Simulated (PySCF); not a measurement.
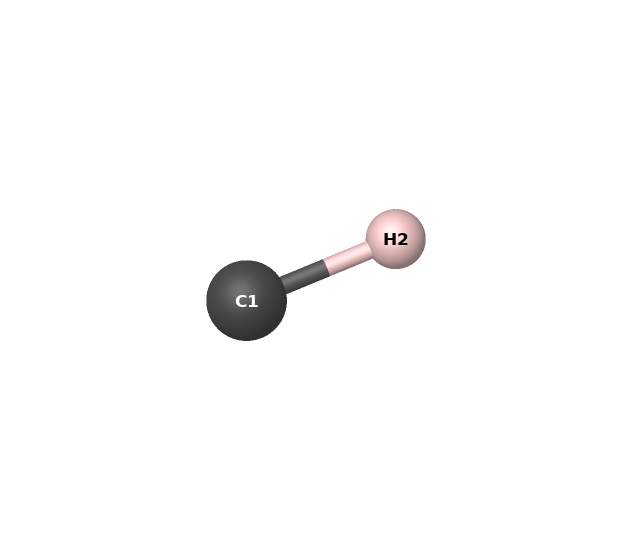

State: neutral, doublet. The geometry was computed by an optimisation with PBE0-D3(BJ)/def2-SVP. No frequency run is at hand to confirm it as a minimum. Level of theory: UKS PBE0, IGLO-III on C, pcH-1 on H, non-relativistic (PySCF 2.14.0).

Give the isotropic hyperfine couplings (Fermi-contact term alone) of C1, H2.

| atom | isotope | a_iso (MHz) |
| --- | --- | --- |
| C1 | 13C | 39.4 |
| H2 | 1H | −52.3 |

The run warned: <S^2> over 10 % above the exact value; orbitally degenerate or nearly so: second-order g, spin-orbit hyperfine and D do not apply.

The PySCF run behind this (2 atoms in its input) needed 1.3 s (wall time) on one thread (processor not recorded).
